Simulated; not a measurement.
# V_N in AlN: formation energy and charge states

An N vacancy (V_N) in AlN (F4̄3m), in a supercell of 64 atoms, by r²SCAN. Zero on the horizontal axis is the valence edge.

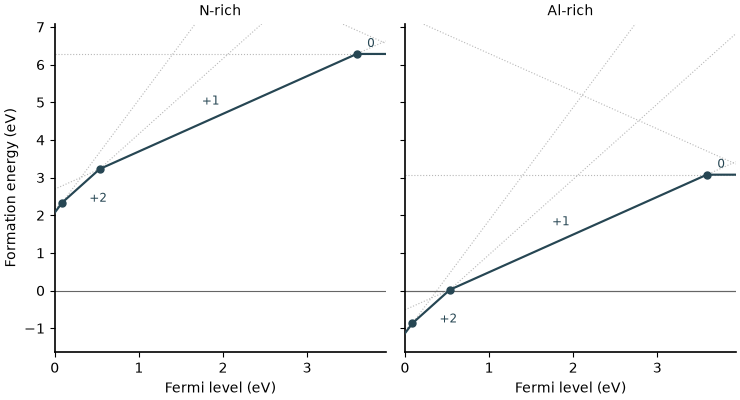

As the Fermi level rises through the gap, the lowest state goes +3 → +2 → +1 → 0. The transition levels are ε(+3/+2) = 0.09 eV, ε(+2/+1) = 0.53 eV and ε(+1/0) = 3.59 eV, counted from the valence edge. ε(+3/+2) lies so close to a band edge that a cell of 64 atoms can't tell it from a shallow level. Going from N-rich to Al-rich conditions lowers all formation energies by 3.21 eV and leaves the transition levels where they are. Dotted lines continue the other charge states. Under Al-rich conditions the energy falls below zero for some positions of the Fermi level, where the crystal would take up the defect by itself. Each limit is set by that element alone; where another compound of these elements is stable, the true range is narrower. Charge states from +3 to −1 were run. Charged states carry corrections for the periodic images and the potential's zero, of up to 1.72 eV. The gap is 3.93 eV in r²SCAN, as a rule still less than the measured one. The host's structure is taken as given; whether AlN has it at room conditions isn't tested.

Values given without a source come from calculations.

Measured cost of this study's runs, whether or not they are used above, all on 4 threads of Arm Neoverse V2, shared host:

| run | level | formula | atoms | charge | k-mesh | cutoff | runs | wall time |
| --- | --- | --- | --- | --- | --- | --- | --- | --- |
| SCF | r2SCAN | AlN | 2 | 0 | 11×11×11 | 500 eV | 1 | 1.1 s |
| SCF | r2SCAN | AlN | 64 | 0 | 1×1×1 | 500 eV | 1 | 6.8 s |
| relaxation of atoms | r2SCAN | Al32N31 | 63 | -1 to +3 | 1×1×1 | 500 eV | 3 | 43 to 89 s each |
| relaxation of atoms | r2SCAN, spin-polarised | Al32N31 | 63 | 0 to +3 | 1×1×1 | 500 eV | 3 | 2.2 to 2.8 min each |
| relaxation of atoms and bands | r2SCAN | AlN | 8 | 0 | 2×2×2 | 500 eV | 1 | 6.7 s |
| SCF, from a saved state | r2SCAN | Al32N31 | 63 | -1 to +3 | 2×2×2 | 500 eV | 3 | 47 to 50 s each |
| SCF, from a saved state | r2SCAN, spin-polarised | Al32N31 | 63 | 0 | 2×2×2 | 500 eV | 5 | 86 s to 15 min each |
| SCF and fields at the nuclei, from a saved state | r2SCAN, spin-polarised | Al32N31 | 63 | 0 to +3 | 2×2×2 | 500 eV | 3 | 94 s to 2.1 min each |
| SCF and bands | r2SCAN | AlN | 8 | 0 | 4×4×4 | 500 eV | 1 | 4.9 s |
| place-levels (post-processing) | r2SCAN | Al32N31 | 63 | 0 | – | – | 1 | 0.61 s |

Each time is that of one step. Some steps read the files of earlier runs, which need not all be listed here.
